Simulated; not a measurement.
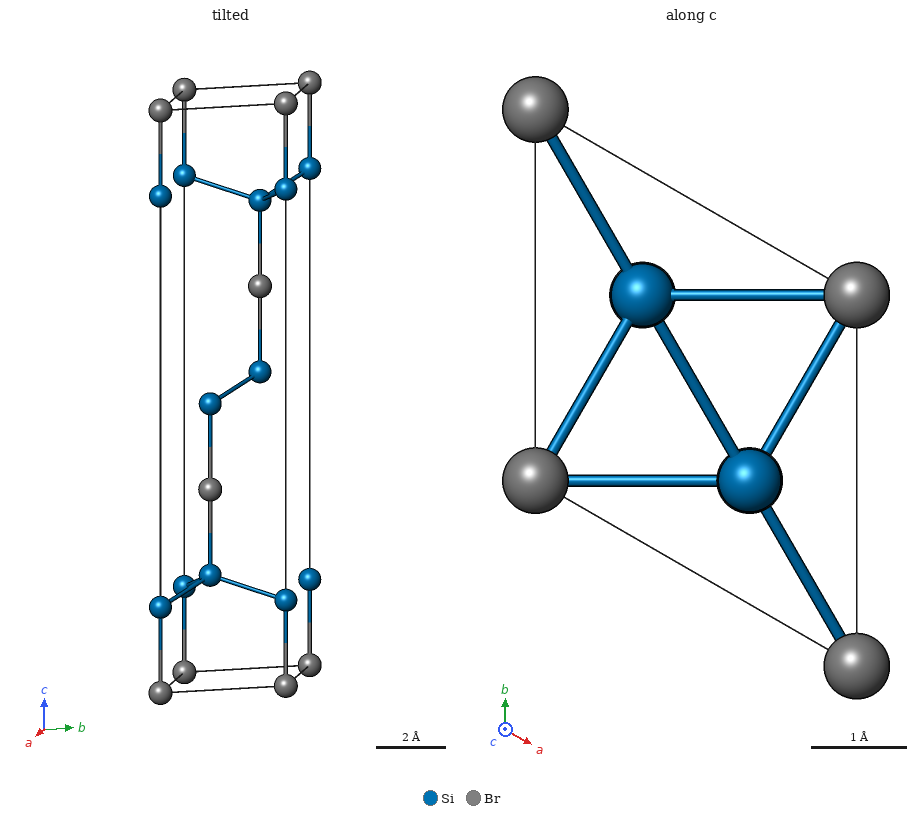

Structure drawing (ball-and-stick), viewed slightly off an axis and along the c axis. Atoms at the boundary of the conventional unit cell (the box) are drawn once for each face, edge or corner they touch. Cell: a = 3.91 Å, b = 3.91 Å, c = 17.31 Å, α = 90.00°, β = 90.00°, γ = 120.00°.

It goes back to a random cell made by a generator, so it need not be a real form of the compound. Earlier steps of the study may have refined or changed the cell and positions. The program was used for an electronic-structure calculation on it.

Q: Give a description of the structure.

A: The formula is Si2Br. The structure has R-3m (No. 166) symmetry and a rhombohedral (trigonal R) lattice. It has 9 atoms to the cell (6 Si, 3 Br). Around each Si lie three Si and one Br in a distorted tetrahedral arrangement (about 2.4 Å to Si, 2.5 Å to Br). Each Br has two Si in a linear arrangement at about 2.5 Å. The bonds build a three-dimensional framework.

The numbers come from DFT PBE, scalar-relativistic, plane waves, PAW, using a plane-wave cutoff of 420 eV, k-points about 0.16 Å⁻¹ apart, Gaussian smearing of 0.1 eV, no spin polarisation.

Q: How large a gap does the method give, if there is one?

A: A metal: bands cross the Fermi level.

Q: State the Bader charges by element.

A: Si +0.24 e; Br -0.48 e.

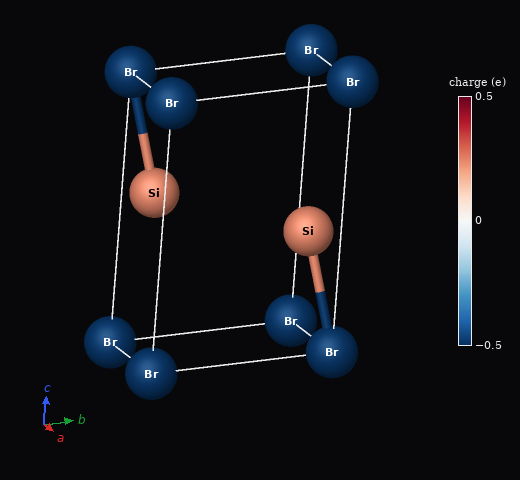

The atoms coloured by those charges. The run's cell of 3 atoms is drawn in a reduced setting, so axes and origin can differ from the first picture.

Q: Can this geometry be taken as optimised?

A: Yes. All forces vanish to within 0.01 eV/Å. The pressure is 0.0 GPa, close to zero.

Run time: the PBE single point behind this (3 atoms in its input) took 35 s of wall time on one thread of Intel Xeon 6975P-C (Granite Rapids), with a peak memory of 0.54 GiB. Command: `dft run input.yaml --threads 1 --pin off --max-ram 2560MiB --backend cpu --events-out ev --progress --plain --runs-dir out`. The host was shared with other jobs. The program was a development build.
